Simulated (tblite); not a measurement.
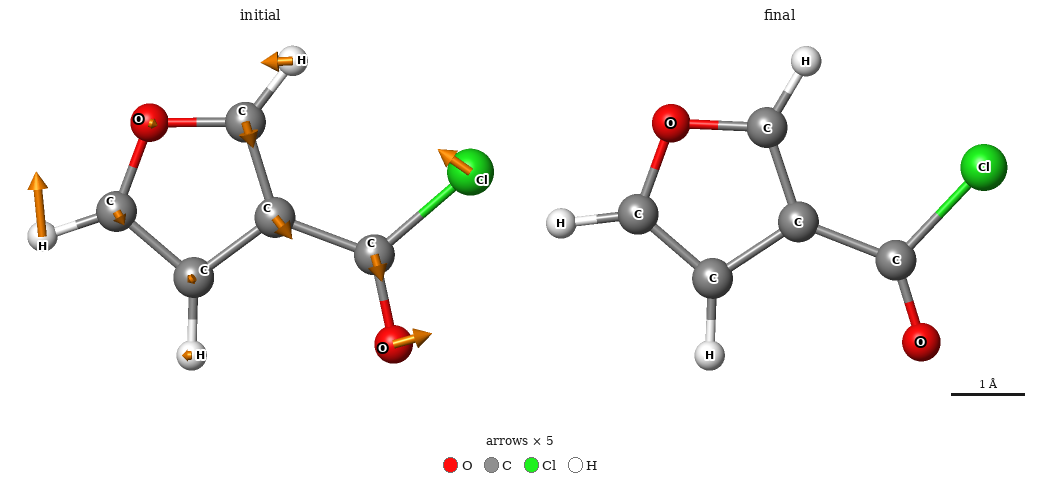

The structure of C5H3ClO2 before (left) and after (right) a relaxation, at one scale. The orange arrows give the displacements, magnified 5 times.

A ball-and-stick model, seen face on.

Theory: GFN2-xTB geometry optimisation, gas phase (tblite 0.8.0). 

Describe what moved and what it gained.

Over 24 geometry steps the energy falls by 12.1 kcal/mol. The atom that moves furthest after the best rigid fit is an H atom (0.18 Å). Largest moves by element: H 0.18 Å, O 0.11 Å, Cl 0.11 Å, C 0.08 Å. Some distances before and after: C–O 1.269 → 1.187 Å, C–C 1.402 → 1.356 Å, C–O 1.319 → 1.348 Å, C–C 1.403 → 1.430 Å. Bond angles that change, for instance: O–C–H 129.5° → 117.2°, C–C–H 120.6° → 132.1°, O–C–H 128.1° → 118.3°.
